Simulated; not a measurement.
# Infrared and Raman spectrum of CaO from first principles

CaO (space group P6₃/mmc, No. 194), with a = 3.956 Å and c = 4.743 Å. The modes were computed with PBEsol by linear response, at the computed lattice constants. Each line is drawn with a width of 10 cm⁻¹, chosen for the plot; the lines are those of transverse modes, and the longitudinal ones of polar modes lie higher.

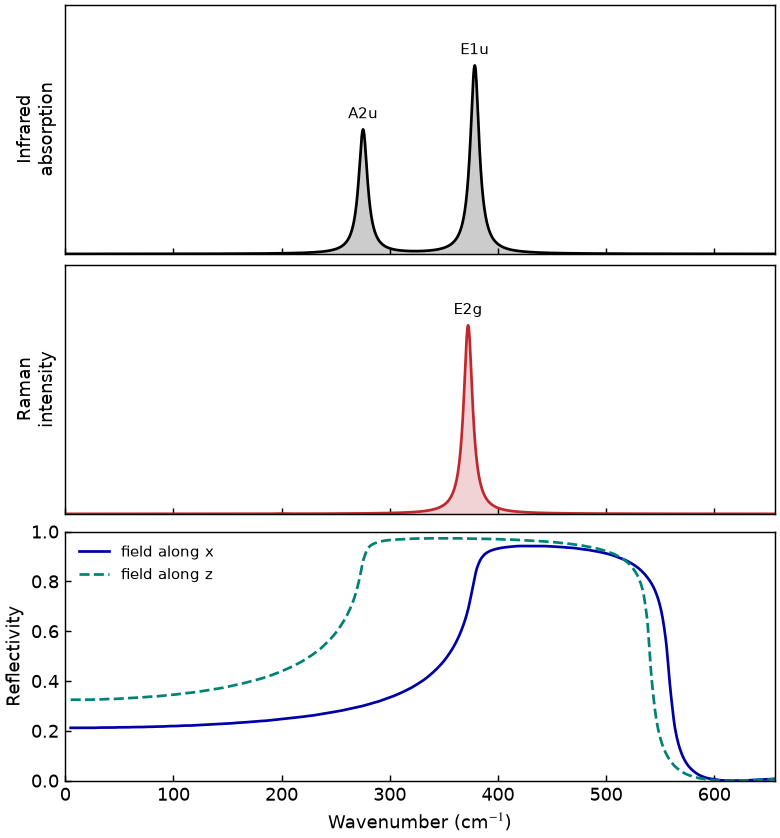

Of the 12 modes at the zone centre three are acoustic. The other 9 lie at six frequencies. In the infrared spectrum the E1u mode at 378.6 cm⁻¹ is the strongest. Only the E2g mode at 372.4 cm⁻¹ shows in the Raman spectrum. The crystal has a centre of inversion, so no mode shows in both spectra. The modes at 297 and 365 cm⁻¹ have next to no strength in either spectrum. With the field along x more than 80 % of the light is reflected from about 380 to 540 cm⁻¹: the reststrahlen band. The reflectivity treats each mode as an oscillator whose damping is assumed to be 2 % of its frequency.

| frequency (cm⁻¹) | modes | infrared (strongest = 100) | Raman (strongest = 100) |
| --- | --- | --- | --- |
| 200.9 | 2 | 0 | 0.1 |
| 275.3 | 1 | 66 | 0 |
| 297.4 | 1 | 0 | 0 |
| 365.2 | 1 | 0 | 0 |
| 372.4 | 2 | 0 | 100 |
| 378.6 | 2 | 100 | 0 |

This is a hypothetical crystal: its structure was drawn up for calculations, not measured.

The run (DFPT phonons and Raman tensors, PBEsol, CaO, 4 atoms, k-mesh 6×6×4, cutoff 420 eV) took 2.6 min on 4 threads of Arm Neoverse V1, shared host.
